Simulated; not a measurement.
## Run report: ZrSe2, single-point calculation

ZrSe2 (slab, 6 atoms in the cell), computed with DFT PBE+D3(BJ), scalar-relativistic, plane waves, PAW, no spin polarisation.

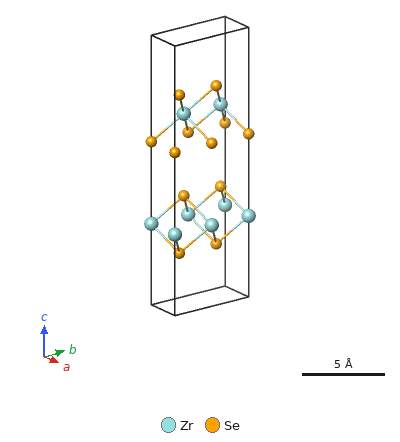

*The structure as given in the input (ball-and-stick view of the 1 × 2 repeat of the cell, with the vacuum cut short, seen slightly off an axis).*

Near neighbours in the crystal (not all of them lie inside the picture): Zr has 6 Se at 2.69 Å; Se has 3 Zr at 2.69 Å.

The input
```yaml
crystal:
  lattice:
    - [3.7545594744, 0.0, 0.0]
    - [-1.8772797372, 3.2515438849, 0.0]
    - [0.0, 0.0, 23.8752512014]
  atoms:
    - { symbol: Zr, position: [0.0, 0.0, 0.255235547] }
    - { symbol: Se, position: [0.3333333333, 0.6666666667, 0.3219914017] }
    - { symbol: Se, position: [0.6666666667, 0.3333333333, 0.1884796923] }
    - { symbol: Zr, position: [0.3333333333, 0.6666666667, 0.5378556352] }
    - { symbol: Se, position: [0.6666666667, 1.3333333333, 0.6046114899] }
    - { symbol: Se, position: [1.0, 1.0, 0.4710997805] }
basis:
  ecutwfc: 420
kpoints:
  mp_grid: { grid: [9, 9, 1] }
hamiltonian:
  xc: pbe
  dispersion: d3bj
scf:
  occupations: { method: gaussian, width: 0.05 }
output:
  forces: true
  eigenvalues: true
  write_density: true
  write_potential: true
  elf: true
  volumetric_format: npy
efield:
  axis: 3
  dipole_correction: true
  ramp_width: 0.04
```

Run on 1 thread of Arm Neoverse V2, 24 GiB of memory available, shared host.

Launch command:
```bash
dft run input.yaml --threads 1 --pin off --max-ram 3072MiB --backend cpu --events-out ev --progress --plain --runs-dir out
```

The program's output
```
Engine: dft, aarch64-unknown-linux-gnu
Pseudopotentials: kind: paw
Pseudopotential: Zr, paw, valence charge 12, recommended cutoff 420 eV (normal), Zr.paw
Pseudopotential: Se, paw, valence charge 16, recommended cutoff 420 eV (normal), Se.paw
Functional definition: PBE
  parameter kappa = 0.804
  parameter beta = 0.06672455060314922
  exchange = pbe_x(kappa = kappa, mu = beta*pi^2/3)
  correlation = pbe_c(beta = beta)
Crystal: 6 atoms, lattice volume = 291.472 Å³
Basis set: ecut = 420 eV, 5719 PW (Γ), exchange–correlation on 54×54×320 points (8 copies of the dense FFT grid, shifted against one another)
Bands: 53, of which v1, the nominal top of the filled ones, is band 44 counted from 1 (43 counted from 0)
Symmetry: 6 space group operations
k-points: 12 of 81 (time reversal used)
Non-local potential: Zr, projectors of the file, l = 0: 3, l = 1: 2, l = 2: 2, l = 3: 2
Non-local potential: Se, projectors of the file, l = 0: 2, l = 1: 2, l = 2: 3, l = 3: 1
PAW form: soft (Blöchl's): semilocal exchange-correlation on the pseudo side does not see the compensation charge
PAW one-centre angular grid: Zr, 590 points (default); XC on 64 Gauss nodes
PAW one-centre angular grid: Se, 590 points (default); XC on 64 Gauss nodes
Initial density: superposition of atomic densities (neutral atoms: chi_scale 0, normalization atom), corrected by the library's trained network
Initial wavefunctions: pseudopotential atomic-orbital guess
Functional: x = pbe(κ = 0.804, μ = 0.2195149727645171), c = pbe(β = 0.06672455060314922)
SCF iter   1: F=—  HF=-30253.988228 eV  |F-HF|=—  |Δ(HF+E_count)|=         —  Δρ=9.57e-4  dr2=1.38e-2  ethr=1.77e-3  p=-0.000 e·Å  D=-9.87e-7 V/Å  ΔV_dip=0.00 eV  dr2_dipole=3.92e-8  V_vac-E_F(+/−)=5.26/5.26 eV  ⟨swp⟩=7.1  Hψ=2315  notcnv=0  defer=3
efield: sawtooth ramp at fractional position 0.8765 (placed from the atoms, in the widest stretch of the axis that holds none; the zero of the levels goes with the place), width 0.0400; the density the first Hamiltonian is built on has a dipole p = -0.000 e·Å; the dipole correction subtracts the counter field D = -9.87e-7 V/Å, which shifts the + side's vacuum level by +0.00 eV against the − side's; the planar-averaged density in the ramp window peaks in size at 4.2e-5 e/Å³
preconditioner: auto → Resta (q_TF=auto, 2.235 Å⁻¹)  ε∞=3.6  [insulator: Δε(μ)=0.333 eV  Ē_g=7.647 eV  σ=0.050 eV  W_gap=1.00  n_scr=70 (ndim 8)  ℏωp=12.3 eV  f_vac=0.474  D(μ)=0.00/eV (n_scr^D=0)  ε∞_Penn≈3.6  vacuum switching on, ρ_ref=4.2e-3 e/Å³]
SCF iter   2: F=—  HF=-30253.986304 eV  |F-HF|=—  |Δ(HF+E_count)|=   1.92e-3  Δρ=6.42e-4  dr2=4.15e-3  ethr=1.57e-5  p=0.000 e·Å  D=2.64e-5 V/Å  ΔV_dip=-0.00 eV  dr2_dipole=2.72e-8  V_vac-E_F(+/−)=5.35/5.35 eV  ⟨swp⟩=2.0  Hψ=1047  notcnv=0  defer=31
SCF iter   3: F=—  HF=-30253.986169 eV  |F-HF|=—  |Δ(HF+E_count)|=   1.35e-4  Δρ=3.47e-4  dr2=2.83e-4  ethr=4.72e-6  p=0.000 e·Å  D=9.96e-6 V/Å  ΔV_dip=-0.00 eV  dr2_dipole=5.62e-10  V_vac-E_F(+/−)=5.32/5.32 eV  ⟨swp⟩=2.0  Hψ=698  notcnv=0  defer=31
SCF iter   4: F=—  HF=-30253.986697 eV  |F-HF|=—  |Δ(HF+E_count)|=   5.28e-4  Δρ=9.75e-5  dr2=6.33e-5  ethr=3.22e-7  p=-0.000 e·Å  D=-9.04e-7 V/Å  ΔV_dip=0.00 eV  dr2_dipole=4.10e-12  V_vac-E_F(+/−)=5.34/5.34 eV  ⟨swp⟩=2.4  Hψ=864  notcnv=0  defer=31
SCF iter   5: F=—  HF=-30253.986794 eV  |F-HF|=—  |Δ(HF+E_count)|=   9.66e-5  Δρ=3.56e-5  dr2=4.70e-6  ethr=7.20e-8  p=-0.000 e·Å  D=-1.58e-6 V/Å  ΔV_dip=0.00 eV  dr2_dipole=8.75e-11  V_vac-E_F(+/−)=5.34/5.34 eV  ⟨swp⟩=2.0  Hψ=746  notcnv=0  defer=31
SCF iter   6: F=—  HF=-30253.986793 eV  |F-HF|=—  |Δ(HF+E_count)|=   8.07e-7  Δρ=1.17e-5  dr2=4.97e-7  ethr=5.34e-9  p=0.000 e·Å  D=1.32e-6 V/Å  ΔV_dip=-0.00 eV  dr2_dipole=8.44e-11  V_vac-E_F(+/−)=5.35/5.35 eV  ⟨swp⟩=2.0  Hψ=816  notcnv=0  defer=31
SCF iter   7: F=-30253.986793 eV  HF=-30253.986793 eV  |F-HF|=9.97e-8  |Δ(HF+E_count)|=   1.33e-7  Δρ=2.94e-6  dr2=3.66e-8  ethr=1.14e-10  p=-0.000 e·Å  D=-1.65e-6 V/Å  ΔV_dip=0.00 eV  dr2_dipole=3.64e-10  V_vac-E_F(+/−)=5.35/5.35 eV  ⟨swp⟩=16.5  Hψ=4777  notcnv=0
SCF 1 converged in 7 iterations: F = -30253.986793 eV  dr2 = 3.66e-8
  greatest PAW one-centre occupation: 1.000 electrons in one spin orbital (limit 2), on the Se atom at site 1 (counted from 0), in its partial waves of l = 2
```

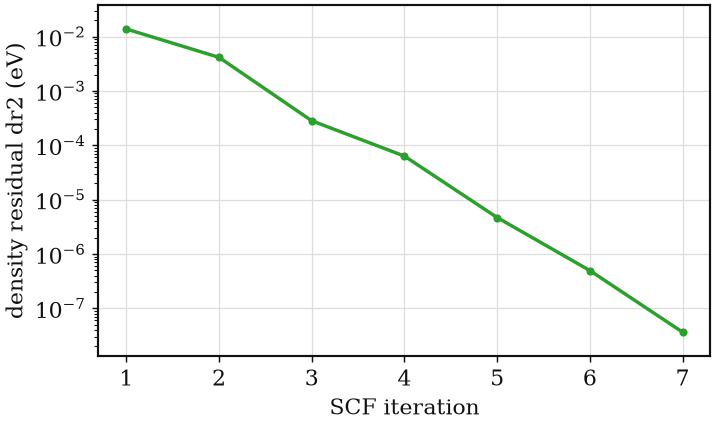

*Convergence of the self-consistent field: density residual dr2 against the SCF iteration.*

The residual falls at every step.

```
WARN: The input density's exchange-correlation potential varies sharply where the density is thin. Do not read a vacuum level from v_tot or v_xc, or from such a field of the output density. On a cell that repeats whose density bears no net charge and no dipole along the vacuum's axis use v_es (v_loc + v_h of the components); under efield.dipole_correction with no amplitude use v_es + v_field, which holds any external_charges[].barrier, or the levels of the report's work_function block, which leave it out; under a non-zero efield.amplitude the vacuum is tilted and has no level; on a cell that repeats and bears such a dipole with no correction it is tilted too, and efield.dipole_correction with no amplitude gives each side of its ramp a level where efield: is served; in a cell that repeats whose density bears a net charge (total_charge, or a fill off its count) it is curved and has none; of a slab under crystal.periodic whose density bears no net charge use v_es, which has a level on each side, short of where the two are joined; of another it falls or rises all the way out and has none; of a slab beside external_charges read slab_vacuum_level instead, which it has where they leave it neutral. The grid or the basis barely resolves most such structure, and the values can differ between equally converged runs; as a rule a tighter scf.convergence.dr2_threshold does not remove it. Where the density itself ripples (under the LDA too) a higher basis.ecutwfc lessens it. The files hold the spikes' plane waves up to the density's cutoff. Files: v_tot and the like, and their columns of v_z.tsv (output.write_potential); v_xc and the like, and their columns of v_comp_z.tsv (output.write_potential_components); where files of the output density stand in their place, no point of their own thin density is over the threshold below, and this is of outcome.potential() and, of a run that writes arrays (npy), the arrays of these names. Measured: with its Gaussian average of σ = 0.25 Å subtracted twice, the exchange-correlation potential is over 0.1 eV at 72 of the grid points where the equally averaged density (valence and model cores) is under 1e-3 e/Å³, and 0.169 eV at the most among them, at an averaged density of 3.5e-7 e/Å³. See output.write_potential in the manual, Limitations
SCF converged after 7 iterations
Free energy (F): -30253.986793 eV
Harris-Foulkes:  -30253.986793 eV  (|F-HF|=9.97e-8)
Internal energy: -30253.986793 eV  (E = F + TS)
E sigma→0 (E₀):  -30253.986793 eV
Entropy (-TS):   -0.000000 eV (-0.000 meV/atom)
Fermi energy:    2.193451 eV
Dipole field:    D = 0.000020 V/Å  (p = 0.000032 e·Å, saw-weighted, corrected)
Work function:   Φ+ = 5.3493 eV   Φ− = 5.3498 eV
Levels:          The Fermi level and band energies are counted from a zero that moves with the ramp; work functions are not
--- Per-component energies (eV) ---
  E_band       = -2381.201859
  E_kinetic    = 1140.510217
  E_local      = -62556.860074  (includes V_loc(G=0)·N_el)
  E_nonlocal   = -2228.265198
  E_hartree    = 30660.521728
  E_xc         = -742.284179
  E_vxc        = -777.103264  (∫ρ·V_xc dr)
  E_paw        = -13550.486646  (= ΣΔE_a)
  E_vpaw       = 719.456142  (= ΣTr[D̂ρ^β])
  E_aug_tail   = -0.002337  (compensation charges beyond the density's cutoff)
  E_efield     = 0.000000  (sawtooth field / dipole correction)
  E_vefield    = 0.000000  (∫n·V_field dr)
  E_ewald      = 17024.761166
  E_disp       = -1.881471  (pairwise vdW)
  E_smearing   = -0.000000  (= −TS)
  E_closure    = 0.000000  (closes the sum)
  Σ components = -30253.986793   (vs F -30253.986793, Δ=0.00e0)
--- Forces (eV/Å), atoms counted from 1 ---
  atom   1  Zr    -0.00000000    -0.00000000     0.04113443
  atom   2  Se    -0.00000000    -0.00000000     0.07195954
  atom   3  Se     0.00000000     0.00000000     0.00906222
  atom   4  Zr     0.00000000     0.00000000    -0.04111083
  atom   5  Se    -0.00000000    -0.00000000    -0.00907860
  atom   6  Se     0.00000000     0.00000000    -0.07197795
  max |Σ_I F_I| component: 1.12e-5 eV/Å
--- Band table (eV; the first three rows and the last of 12) ---
  k-point 0: bands = ["-47.4205", "-47.4205", "-44.8507", "-44.8507", "-44.8507", "-44.8507", "-44.8445", "-44.8444", "-44.8435", "-44.8435", "-44.8435", "-44.8435", "-44.8407", "-44.8407", "-44.8406", "-44.8406", "-44.8339", "-44.8339", "-44.8339", "-44.8339", "-44.8334", "-44.8334", "-25.4683", "-25.4683", "-25.3527", "-25.3527", "-25.3526", "-25.3526", "-11.0556", "-10.9979", "-10.1815", "-10.1012", "-2.3273", "-1.9977", "-0.4939", "-0.4939", "-0.4830", "-0.4830", "0.4597", "1.1343", "1.9986", "1.9986", "2.0343", "2.0343", "3.1185", "3.1185", "3.1229", "3.1229", "3.5755", "3.7583", "6.4731", "6.4731", "6.5106"]
  k-point 1: bands = ["-47.4192", "-47.4191", "-44.8507", "-44.8507", "-44.8506", "-44.8506", "-44.8444", "-44.8444", "-44.8435", "-44.8435", "-44.8435", "-44.8434", "-44.8406", "-44.8406", "-44.8405", "-44.8405", "-44.8339", "-44.8339", "-44.8339", "-44.8338", "-44.8334", "-44.8333", "-25.4627", "-25.4626", "-25.3766", "-25.3765", "-25.3578", "-25.3578", "-10.9445", "-10.8878", "-10.1719", "-10.0970", "-2.1679", "-1.8487", "-0.8937", "-0.7882", "-0.4382", "-0.4238", "0.8410", "1.0527", "1.1061", "1.3576", "1.5909", "1.6287", "3.1502", "3.1818", "3.5578", "3.5749", "3.8308", "4.0731", "5.8388", "5.9293", "6.3797"]
  k-point 2: bands = ["-47.4158", "-47.4157", "-44.8507", "-44.8506", "-44.8503", "-44.8502", "-44.8443", "-44.8443", "-44.8435", "-44.8435", "-44.8433", "-44.8433", "-44.8406", "-44.8405", "-44.8401", "-44.8401", "-44.8340", "-44.8339", "-44.8337", "-44.8337", "-44.8332", "-44.8332", "-25.4494", "-25.4494", "-25.4353", "-25.4353", "-25.3707", "-25.3707", "-10.6530", "-10.6003", "-10.1418", "-10.0815", "-1.7836", "-1.5408", "-1.3293", "-1.1609", "-0.3472", "-0.3243", "-0.3125", "-0.2777", "1.1001", "1.1040", "1.1431", "1.3175", "2.8497", "2.9346", "4.1248", "4.1520", "4.2453", "4.4957", "5.5120", "5.8396", "6.3426"]
  k-point 11: bands = ["-47.4075", "-47.4075", "-44.8507", "-44.8507", "-44.8494", "-44.8494", "-44.8440", "-44.8440", "-44.8433", "-44.8432", "-44.8432", "-44.8432", "-44.8406", "-44.8405", "-44.8388", "-44.8388", "-44.8337", "-44.8337", "-44.8337", "-44.8336", "-44.8330", "-44.8329", "-25.4901", "-25.4901", "-25.4901", "-25.4900", "-25.4133", "-25.4133", "-9.9460", "-9.9460", "-9.9341", "-9.9340", "-1.5846", "-1.5188", "-1.5188", "-1.4879", "-1.4879", "-1.4525", "-0.2968", "-0.2968", "-0.1861", "-0.1784", "0.0596", "0.0597", "3.9209", "3.9209", "4.3625", "4.4231", "4.4231", "4.4772", "6.2256", "6.4336", "6.4336"]
```

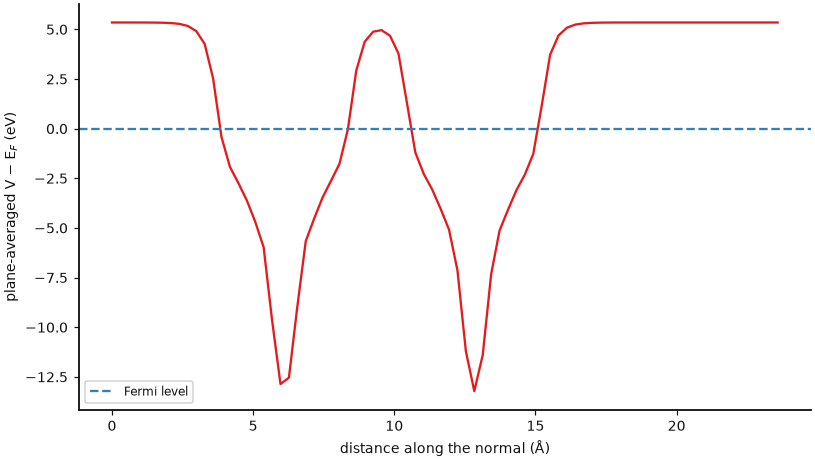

*Plane average of the electrostatic potential energy of an electron across the cell, from the Fermi level.*

The vacuum level lies 5.35 eV above the Fermi level.

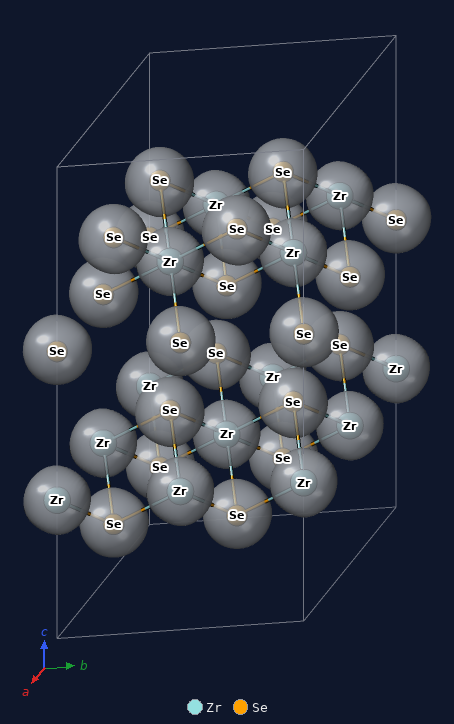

*Isosurface of the valence charge density (pseudo) at 0.5 e/Å³ (grey), seen at an oblique angle. Sticks mark near contacts.*

At this value the density breaks into separate islands; it holds about 80 % of the electrons treated as valence (semicore included). It is pinched off along the Zr–Se (2.69 Å) contacts. On the grid the lowest density along these lines, outside the cores, is 0.38 e/Å³ (Zr–Se, 2.69 Å). In a PAW calculation such maps are meaningful between the atoms, not at the nuclei.

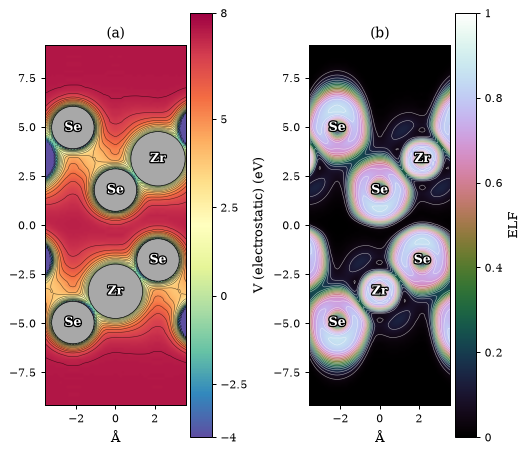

*(a) electrostatic potential energy of an electron; (b) electron localisation function on the (110) plane of the calculation cell, a cut from vacuum to vacuum. Grey discs, where drawn, cover atomic cores.*

The plane passes through Zr and Se nuclei. Zr–Se (2.69 Å): the ELF is about 0.45 at the midpoint. The strong features right at Zr lie inside the PAW spheres (semicore, d or f shells) and say nothing about bonding.

Summary

```tsv
quantity	value
outcome	converged
electrons treated	88
free energy	−30253.9868 eV
work function, top face	5.35 eV
work function, bottom face	5.35 eV
Fermi energy	2.193 eV
gap on the k-point mesh	0.33 eV
work function (upper face)	5.35 eV
largest force (length of the vector)	0.072 eV/Å
wall time	17 s
peak memory	0.49 GiB
```

Remarks

The program warns: the exchange-correlation potential is rough where the density is thin.
